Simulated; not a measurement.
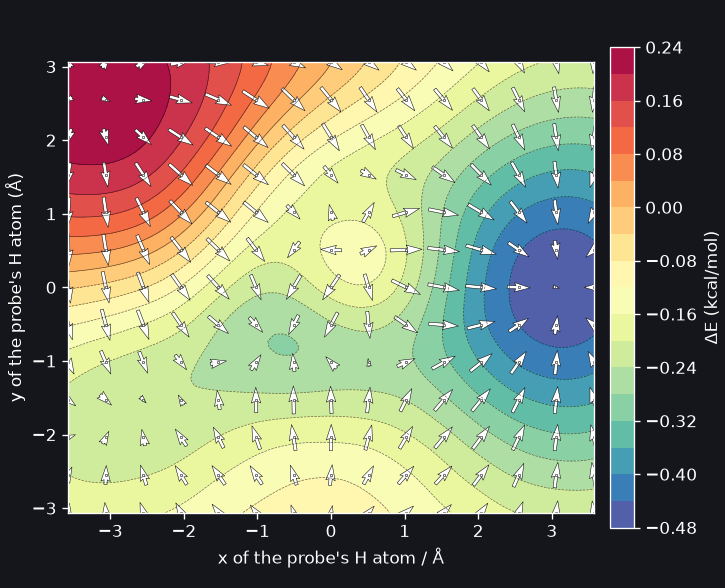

Energy landscape of C₂H₄OSSi (SMILES O=C[SiH]1CS1) with the probe H2O. The probe is moved over a plane parallel to the molecule's main plane, 4.59 Å above it. First axis: x of the probe's H atom. Second axis: y of the probe's H atom. Nothing is relaxed (molecule and probe rigid, the probe upright with H nearest the plane). The grid has 15 × 13 points. Points are written as (first, second). Energies: kcal/mol, counted from molecule and probe far apart, each relaxed in its own basis (no counterpoise correction). Level of theory: RKS r2SCAN-D4/def2-SVP.

Drawn: filled contours, dots at the grid points, arrows along the force (downhill), their lengths compressed. Between grid points the surface is interpolated. 

> Where are the wells?

The lowest grid point is at (3.06 Å, 0.00 Å), −0.474 kcal/mol from molecule and probe far apart, each relaxed in its own basis (no counterpoise correction). There is a further well near (−0.51 Å, −1.02 Å) (0.198 kcal/mol above the lowest at that grid point). The highest grid point, (−3.57 Å, 2.55 Å), lies 0.709 kcal/mol above the lowest. On the interpolated surface the easiest way out of the lowest well to the well at about (−0.65 Å, −0.82 Å) passes a barrier of about 0.21 kcal/mol. Fitted over the points near the minimum, the curvatures are about 0.005 and 0.0059 eV/Å² along the soft and the stiff direction.

The input of one point:

```yaml
crystal:
  periodic: [false, false, false]
  atoms:
    - { symbol: O, position_ang: [2.467103, -0.042237, 0.074287] }
    - { symbol: C, position_ang: [1.359782, -0.06889, -0.412835] }
    - { symbol: Si, position_ang: [-0.230759, 0.106133, 0.63759] }
    - { symbol: C, position_ang: [-1.672976, 0.927276, -0.199384] }
    - { symbol: S, position_ang: [-1.92315, -0.922281, -0.099658] }
    - { symbol: H, position_ang: [1.21094, -0.20272, -1.524831] }
    - { symbol: H, position_ang: [0.002325, 0.259845, 2.094956] }
    - { symbol: H, position_ang: [-2.386025, 1.5007, 0.407649] }
    - { symbol: H, position_ang: [-1.579147, 1.304511, -1.226317] }
    - { symbol: H, position_ang: [3.06, 0.0, 4.59] }
    - { symbol: O, position_ang: [3.06, 0.0, 5.555183] }
    - { symbol: H, position_ang: [4.00153, 0.0, 5.767551] }
basis:
  gaussian: { orbitals: def2-SVP }
hamiltonian:
  xc: r2scan
  dispersion: d4
output:
  forces: true
```

Each point was launched as `dft run input.yaml --threads 1 --pin off --max-ram 2560MiB --backend cpu --events-out ev --progress --plain --runs-dir out`. The whole map (195 points run) took 53 min on 1 thread of Arm Neoverse N1, on a shared host.
